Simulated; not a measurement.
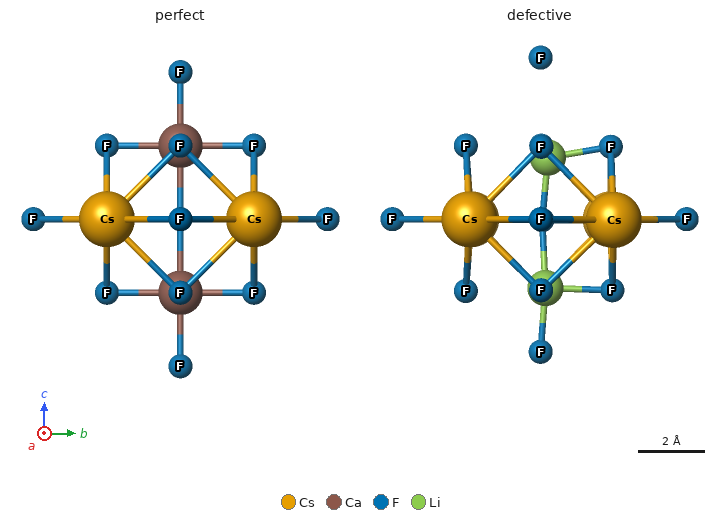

Left: perfect CsCaF3. Right: the same region with a pair of point defects, after relaxing the atoms in a supercell of 40 sites. Style: ball-and-stick. Shown: the atoms within 4.6 Å of one point, along the a axis.

These are results of DFT, PBEsol, PAW, plane waves, not measurements. Settings: plane-wave cutoff 420 eV; k-point mesh 1 × 1 × 1; mesh shifted by (0.25, 0.25, 0.25); no spin polarisation. Fermi-Dirac smearing of 0.01 eV. The axes drawn are those of the host's conventional cell.

Question: What kind of defect was made?

Answer: Two calcium atoms are replaced by lithium, the two sites 4.5 Å apart.

The charge state of the cell is 0.

Question: How does the lattice respond?

Answer: One site: in the host the Ca atom has 6 F at 2.25 Å; the Li atom ends with 4 F at 1.96 to 2.08 Å. The other site: in the host the Ca atom has 6 F at 2.25 Å; the Li atom ends with 3 F at 1.93 to 1.97 Å. Of the host's atoms, a fluorine atom moves furthest from its site, by 0.44 Å. The Li atom itself moves about 0.25 Å from where it was put, the exact value depending on how a shift of the host is counted. The Li atom itself moves about 0.48 Å from where it was put, the exact value depending on how a shift of the host is counted.

Cost: the PBEsol relaxation behind this (40 atoms in its input) took 66 s on 8 threads of Intel Xeon 6975P-C. Launch command: `dft run in.yaml --threads 8 --pin off --max-ram 13300MiB --runs-dir r --events-out ev --progress --plain`. The machine was shared with other jobs. The program was a development build.
